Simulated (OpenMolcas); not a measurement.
## Single-point calculation of AlH$_{3}$ (charge +1) (part 1 of 2)

System: AlH$_{3}$, charge +1, multiplicity 2.
Method: MRCI/pcseg-0 (OpenMolcas 26.06).

The geometry is that of the parent species in another charge or spin state. The geometry comes from this level: PBE0-D4/def2-TZVP.

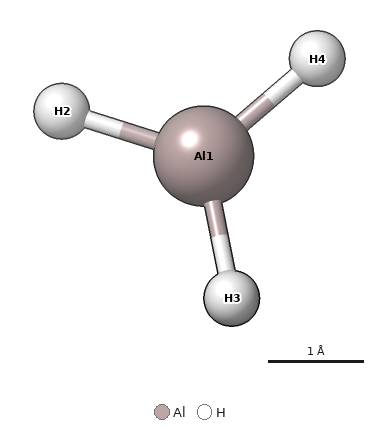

The structure as given in the input (ball-and-stick view, seen at a tilt; atoms are numbered from 1 in the order of the input). Sticks mark near contacts.

Input file:
```
>>> EXPORT MOLCAS_PRINT=2

&gateway
  baslib=$CurrDir
  coord
  4
  angstrom
  Al       0.013700      -0.014800      -0.005100
  H        0.633200       0.670900       1.283600
  H       -1.340800      -0.832000       0.105100
  H        0.749400       0.115700      -1.403900
  basis=pcseg-0
  group=NoSym

&seward

&rasscf
  fileorb=$CurrDir/step2.RasOrb
  spin=2
  nactel=3 0 0
  inactive=6
  ras2=3
  orblisting=Nothing

&motra
  lumorb
  frozen=5

&guga
  electrons=5
  spin=2
  inactive=1
  active=3
  ciall=1

&mrci
  sdci
```

Run on 1 thread of Arm Neoverse V1, 24 GiB of memory available, shared host.

Run as:
```bash
export MOLCAS_MEM=1860
pymolcas step5.inp > step5.log
```

What the program printed:
```
--- Start Module: gateway ---

                                              &GATEWAY

                       available to each process: 1.9 GB of memory, 1 thread

 Basis Set     1 Label: AL.PCSEG-0
 Basis set is read from library:.
 basistype.tbl is not found

 Basis Set     2 Label: H.PCSEG-0
 Basis set is read from library:.
 basistype.tbl is not found

++    Symmetry information:
      ---------------------

                    Character Table for C1

                             E
                    a        1  x, y, xy, Rz, z, xz, Ry, yz, Rx, I
--

++    Basis set information:
      ----------------------

      Basis set label: AL.PCSEG-0.........

      Electronic valence basis set:
      ------------------
      Associated Effective Charge  13.000000 au
      Associated Actual Charge     13.000000 au
      Nuclear Model: Point charge

      Shell  nPrim  nBasis  Cartesian Spherical Contaminant
         s       9       4        X
         p       6       3        X

      Basis set label: H.PCSEG-0.........

      Electronic valence basis set:
      ------------------
      Associated Effective Charge   1.000000 au
      Associated Actual Charge      1.000000 au
      Nuclear Model: Point charge

      Shell  nPrim  nBasis  Cartesian Spherical Contaminant
         s       3       2        X
--

++    Molecular structure info:
      -------------------------

                    ************************************************
                    **** Cartesian Coordinates / bohr, angstrom ****
                    ************************************************

     Center  Label                x              y              z                     x              y              z
        1      AL1              0.025889      -0.027968      -0.009638              0.013700      -0.014800      -0.005100
        2      H2               1.196575       1.267817       2.425652              0.633200       0.670900       1.283600
        3      H3              -2.533745      -1.572252       0.198610             -1.340800      -0.832000       0.105100
        4      H4               1.416161       0.218641      -2.652987              0.749400       0.115700      -1.403900

                    ***************************************
                    *    InterNuclear Distances / bohr    *
                    ***************************************

               1 AL1           2 H2            3 H3            4 H4
    1 AL1      0.000000
    2 H2       2.996698        0.000000
    3 H3       2.996649        5.190471        0.000000
    4 H4       2.996826        5.190526        5.190439        0.000000

                    *******************************************
                    *    InterNuclear Distances / angstrom    *
                    *******************************************

               1 AL1           2 H2            3 H3            4 H4
    1 AL1      0.000000
    2 H2       1.585784        0.000000
    3 H3       1.585759        2.746679        0.000000
    4 H4       1.585852        2.746708        2.746662        0.000000

                    **************************************
                    *    Valence Bond Angles / degree    *
                    **************************************
                          Atom centers                 Phi
                      2 H2       1 AL1      3 H3       120.00
                      2 H2       1 AL1      4 H4       120.00
                      3 H3       1 AL1      4 H4       120.00
--

            Nuclear Potential Energy             13.59219081 au

--- Stop Module: gateway /rc=_RC_ALL_IS_WELL_ ---

--- Start Module: seward ---

                                              &SEWARD

                       available to each process: 1.9 GB of memory, 1 thread

               SEWARD will generate:
                  Multipole Moment integrals up to order  2
                  Kinetic Energy integrals
                  Nuclear Attraction integrals (point charge)
                  One-Electron Hamiltonian integrals
                  Velocity integrals
                  Orbital angular momentum around (  0.0259  -0.0280  -0.0096 )
                  Velocity quadrupole around (  0.0259  -0.0280  -0.0096 )
                  Two-Electron Repulsion integrals

                   Integrals are discarded if absolute value <: 1.00E-14
                   Integral cutoff threshold is set to       <: 1.00E-16

            Nuclear Potential Energy             13.59219081 au

      Basis set specifications :
      Symmetry species         a
      Basis functions           19

--- Stop Module: seward /rc=_RC_ALL_IS_WELL_ ---

--- Start Module: rasscf ---

                                              &RASSCF

                       available to each process: 1.9 GB of memory, 1 thread

      Header of the ONEINT file:
      --------------------------

      OrdInt status: non-squared

      Cartesian coordinates in angstrom:
      -----------------------------------------------------
      No.  Label        X            Y            Z
      -----------------------------------------------------
       1   AL1        0.01370000  -0.01480000  -0.00510000
       2   H2         0.63320000   0.67090000   1.28360000
       3   H3        -1.34080000  -0.83200000   0.10510000
       4   H4         0.74940000   0.11570000  -1.40390000
      -----------------------------------------------------
      Nuclear repulsion energy =   13.59219081

++    Wave function specifications:
      -----------------------------

      Number of closed shell electrons          12
      Number of electrons in active shells       3
      Max number of holes in RAS1 space          0
      Max nr of electrons in RAS3 space          0
      Number of inactive orbitals                6
      Number of active orbitals                  3
      Number of secondary orbitals              10
      Spin quantum number                      0.5
      State symmetry                             1
--

++    Orbital specifications:
      -----------------------

      Symmetry species                           1
                                                 a
      Frozen orbitals                            0
      Inactive orbitals                          6
      Active orbitals                            3
      RAS1 orbitals                              0
      RAS2 orbitals                              3
      RAS3 orbitals                              0
      Secondary orbitals                        10
      Deleted orbitals                           0
      Number of basis functions                 19
--

++    CI expansion specifications:
      ----------------------------

      Number of CSFs                             8
      Number of determinants                     9
      Number of root(s) required                 1
      Root chosen for geometry opt.              1
      CI root used                               1

      highest root included in the CI            1
      max. size of the explicit Hamiltonian      8
--

++    Optimization specifications:
      ----------------------------

      RASSCF algorithm: Conventional
      Maximum number of macro iterations       200
      Maximum number of SX iterations          100
      Threshold for RASSCF energy            1.000E-08
      Threshold for max MO rotation          1.000E-01
      Threshold for max BLB element          1.000E-04
      Level shift parameter                  5.000E-01
      Make Quasi-Newton update
--

      The MO-coefficients are taken from the file:
      step2.RasOrb
      Title: RASSCF average (pseudo-natural) orbitals

      Total molecular charge    1.00

      ************************************************************************************************************************
      *                                            Wave function control section                                             *
      ************************************************************************************************************************

                                         RASSCF iterations: Energy and convergence statistics
                                         ----------------------------------------------------

          iter iter root      energy       change     param      element    value   shift minimum  type update hh:mm:ss
 Nr of preliminary CI iterations:   1
        1   1    4    1  -242.91728345    0.00E+00   1.96E-05    8  18 1 -1.39E-05   0.34   0.00    SX    NO    0:00:00
        2   1    4    1  -242.91728345   -8.83E-10   6.75E-06    6  10 1 -6.08E-06   0.34   0.00    SX    NO    0:00:00
        3   1    3    1  -242.91728345   -2.01E-10  -5.27E-06    6  10 1 -3.98E-06   0.34   0.00    SX    NO    0:00:00
        4   1    3    1  -242.91728345   -7.34E-11  -4.84E-06    6  10 1 -2.62E-06   0.34   0.00    SX    NO    0:00:00
      Convergence after  4 iterations
        5   1    3    1  -242.91728345   -3.82E-11  -4.84E-06    7  11 1 -2.08E-06   0.34   0.00    SX    NO    0:00:00

      ************************************************************************************************************************
                                                      Wave function printout:
                       occupation of active orbitals, and spin coupling of open shells (u,d: Spin up or down)
      ************************************************************************************************************************

      Note: transformation to natural orbitals
      has been made, which may change the order of the CSFs.

      printout of CI-coefficients larger than  0.05 for root  1
      energy=    -242.917283
      conf/sym  111     Coeff  Weight
             1  2u0   0.97364 0.94797
             4  udu   0.17938 0.03218
             6  uud   0.10356 0.01073
             8  0u2   0.09554 0.00913

      Natural orbitals and occupation numbers for root  1
      sym 1:   1.938843   1.000000   0.061157

      ************************************************************************************************************************
      *                                                    Final results                                                     *
      ************************************************************************************************************************

++    Final optimization conditions:
      ------------------------------

      Average CI energy                            -242.91728345
      RASSCF energy for state  1                   -242.91728345
      Super-CI energy                                -0.00000000
      RASSCF energy change                           -0.00000000
      Max change in MO coefficients              -4.634E-06
      Max non-diagonal density matrix element    -4.841E-06
      Maximum BLB matrix element                 -2.077E-06
      (orbital pair   7,  11 in symmetry   1)
      Norm of electronic gradient            4.560E-06
--

      Final state energy(ies):
      ------------------------

::    RASSCF root number  1 Total energy:   -242.91728345
      Von Neumann Entropy (Root   1) =  0.69729

      Mulliken population analysis for root number:  1
      -----------------------------------------------

++    Molecular charges:
      ------------------

      Mulliken charges per centre
      ---------------------------

                AL1     H2      H3      H4
      Total   11.8680  0.9736  1.1851  0.9733

      N-E      1.1320  0.0264 -0.1851  0.0267

      Total electronic charge=   15.000000

      Total            charge=    1.000000
--

      Expectation values of various properties for root number:  1
      -----------------------------------------------------------

++    Molecular properties:
      ---------------------

      Charge (e):
                      =    1.0000
      Dipole Moment (debye):
      Origin of the operator (angstrom)=    0.0137   -0.0148   -0.0051
                   X=  1.4347E+00               Y=  8.6555E-01               Z= -1.2023E-01           Total=  1.6799E+00
      Center of Charge (angstrom)
                     X=    0.31241729               Y=    0.16536914               Z=   -0.03012758
      Quadrupole Moment (debye*angstrom):
      Origin of the operator (angstrom)=    0.0137   -0.0148   -0.0051
                  XX= -1.3795E+01              XY= -2.3808E+00              XZ=  3.0185E-01              YY= -1.1274E+01
                  YZ=  2.6404E-01              ZZ= -9.5279E+00
      In traceless form (debye*angstrom)
                  XX= -3.3939E+00              XY= -3.5713E+00              XZ=  4.5278E-01              YY=  3.8737E-01
                  YZ=  3.9606E-01              ZZ=  3.0065E+00
--

      Mulliken spin population analysis for root number:  1
      ---------------------------------------------------

++    Molecular charges:
      ------------------

      Mulliken spin population per centre
      ---------------------------

                AL1     H2      H3      H4
      Total   -0.1026  0.5527 -0.0040  0.5539

      Total electronic spin=    1.000000
--

      Average orbitals are written to the RASORB file
      Natural orbitals for root   1 are written to the RASORB.1 file
      Spin density orbitals for root   1 are written to the SPDORB.1 file

--- Stop Module: rasscf /rc=_RC_ALL_IS_WELL_ ---

--- Start Module: motra ---

                                               &MOTRA

                       available to each process: 1.9 GB of memory, 1 thread

      *** WARNING: Default frozen orbitals is overwritten by user input.
      *** Default values:   2

      Header of the integral files:

      Header of MO coefficients source file:
      * RASSCF average (pseudo-natural) orbitals

      Cartesian coordinates in angstrom:
      -----------------------------------------------------
      No.  Label        X            Y            Z
      -----------------------------------------------------
       1   AL1        0.01370000  -0.01480000  -0.00510000
       2   H2         0.63320000   0.67090000   1.28360000
       3   H3        -1.34080000  -0.83200000   0.10510000
       4   H4         0.74940000   0.11570000  -1.40390000
      -----------------------------------------------------
      Nuclear repulsion energy =   13.59219081

      Orbital specifications:
      -----------------------

      Symmetry species:              1
      Number of basis functions:    19
      Frozen orbitals:               5
      Deleted orbitals:              0
      Number of orbitals used:      14

       SYMMETRY  BASIS FUNCTIONS       ORBITALS      INTEGRALS   CPU(SEC)  I/O(SEC)
        1 1 1 1   19  19  19  19    14  14  14  14        5565       0.00      0.00

       TOTAL CPU TIME(SEC)    0.00TOTAL I/O TIME(SEC)    0.00

--- Stop Module: motra /rc=_RC_ALL_IS_WELL_ ---

--- Start Module: guga ---

                                               &GUGA

                       available to each process: 1.9 GB of memory, 1 thread

      ************************************************************************************************************************
      *                                                        Title:                                                        *
      *                                                 (No title was given)                                                 *
      ************************************************************************************************************************

      ALL SINGLE AND DOUBLE REPLACEMENTS

      NUMBER OF ELECTRONS IN CI         5
      TOTAL SPIN QUANTUM NUMBER      0.50
```

Timing: the OpenMolcas run behind this (4 atoms in its input) took 1.8 s (wall time) on one thread of Arm Neoverse V1. The machine was shared, so the time is rough.
